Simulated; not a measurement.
**H3NOSi: density, localisation and related maps**

Input file:

```
crystal:
  periodic: [false, false, false]
  atoms:
    - { symbol: "N", position_ang: [-0.8213, -0.0076, -0.2625] }
    - { symbol: Si, position_ang: [0.6374, -0.6158, -0.6793] }
    - { symbol: O, position_ang: [1.4889, -0.1964, 0.6419] }
    - { symbol: H, position_ang: [-1.4774, -0.1264, -1.0139] }
    - { symbol: H, position_ang: [-0.7999, 1.0436, -0.215] }
    - { symbol: H, position_ang: [1.0145, -0.1612, 1.4826] }
basis:
  gaussian: { orbitals: def2-SVP }
hamiltonian:
  xc: pbe
  dispersion: d4
relax:
  f_tol: 0.015
  max_steps: 40
output:
  orbitals: {}
```

Run with:

```sh
dft run input.yaml --threads 1 --pin off --max-ram 2048MiB --backend cpu --events-out ev --progress --plain --runs-dir out
```

The fields are those of the relaxed geometry.

Method: RKS PBE-D4/def2-SVP.

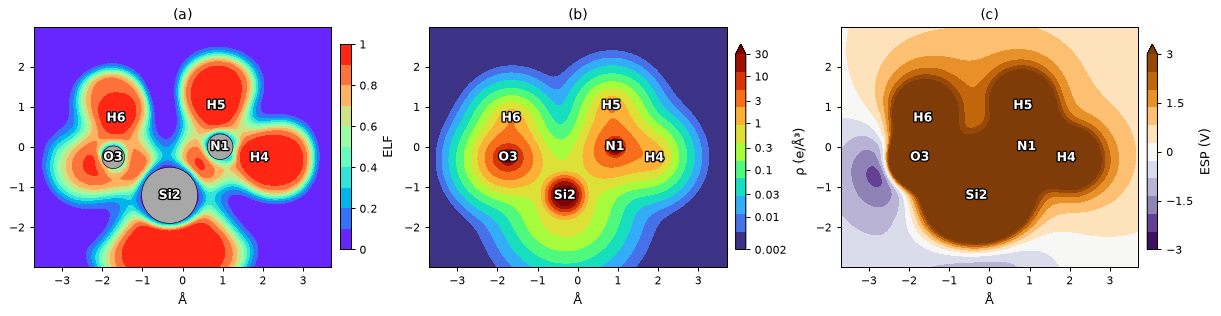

Figure 1. (a) ELF; (b) total electron density; (c) electrostatic potential on the molecular plane. Grey discs cover the atomic cores in the ELF map.

Q: Read the bonding off the picture.

A:
- Atoms in the plane: N, Si, O and H.
- Si–O (1.69 Å): ρ at the midpoint is about 0.99 e/Å³; the ELF peaks at about 0.85 between the atoms; a shared but strongly polarised pair.
- Si–N (1.75 Å): ρ at the midpoint is about 1 e/Å³; the ELF peaks at about 0.90 between the atoms; a polar covalent bond.
- O–H (0.98 Å): ρ is about 3.5 e/Å³ halfway; the ELF climbs to about 1 towards the hydrogen, as it does in any bond to H: an ordinary covalent bond to hydrogen.
- N–H (1.02 Å): ρ at the midpoint is about 2.7 e/Å³; the ELF climbs to about 1 towards the hydrogen: a covalent bond by its length.
- The ELF also peaks beside Si2 and O3, away from the bonds: lone-pair regions.
- In this plane, outside the dense part of the molecule, the potential is most negative (−2.1 V) near O3.

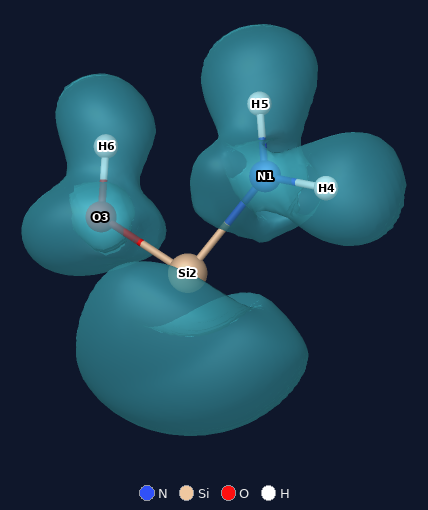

Figure 2. Isosurface of the electron localisation function at 0.75 (cyan), seen at a tilt. Core shells and regions of very low density are left out.

Q: Describe the localisation domains.

A: The ELF exceeds this value in one lobe on Si, pointing away from the bonds (lone pairs), one joined region spread over several atoms (H, N), in which their bonds and any lone pairs are merged and one joined region spread over several atoms (H, O), in which their bonds and any lone pairs are merged.

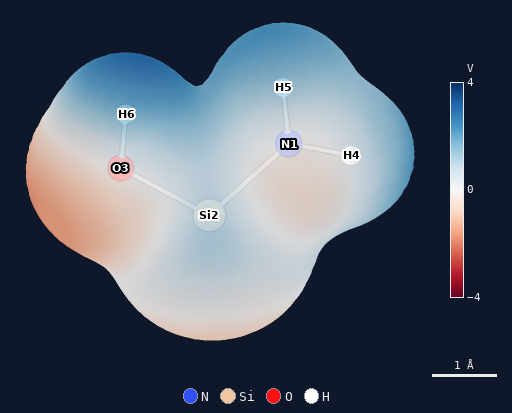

Figure 3. The molecular electrostatic potential painted on the density surface at 0.004 e/bohr³, seen at a tilt; red is negative and blue positive.

Q: Where is the surface potential most negative and most positive?

A: The most negative region (about −1.8 V, or −42 kcal/mol for a unit charge) lies over O3, the most positive (about +3.1 V, or +71 kcal/mol for a unit charge) over H6. O3 is a likely acceptor of a hydrogen bond.

Time and hardware: the PBE-D4/def2-SVP relaxation behind this (6 atoms in its input) took 11 s on one thread of Intel Xeon Platinum 8375C (Ice Lake), with a peak memory of 0.14 GiB. The host was shared with other jobs. The program was a development build.
